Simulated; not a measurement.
# Electrostatic potential of Rb/Al(110)

A slab of Rb/Al(110) between vacuum on both sides (RPBE, 4 × 5 k-points in the plane). The curve is the electrostatic potential energy of an electron, averaged over planes parallel to the surface; zero is the Fermi level.

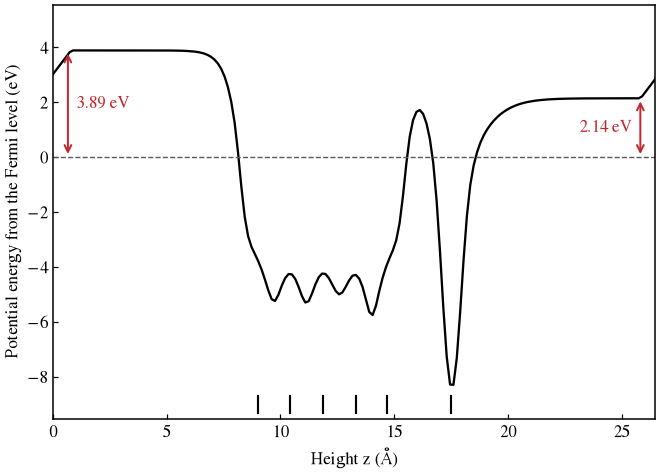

Away from the slab the potential is flat, and its height above the Fermi level is the work function: 2.14 eV on the upper face and 3.89 eV on the lower one. The difference of 1.75 eV is the step that the slab's dipole makes between its two sides. The kink at the cell's edge is the counter-step of the dipole correction. The ticks at the foot mark the six atomic layers, the adsorbate among them, 8.5 Å from the first to the last. There is one Rb atom to 23.2 Å² of surface. Rb sits on the upper face alone. The lower face is bare. Near the atoms the curve depends on how their cores are smoothed; only its flat parts count here. With so few layers the work function can still change by about a tenth of an eV as the slab grows.

Unless a measurement is named, the values are calculated.

Cost of the run (relaxation of atoms and DOS, RPBE, RbAl10, 22 atoms, k-mesh 4×5×1, cutoff 420 eV): 4.1 min of wall time on 4 threads of Arm Neoverse N1, shared host.
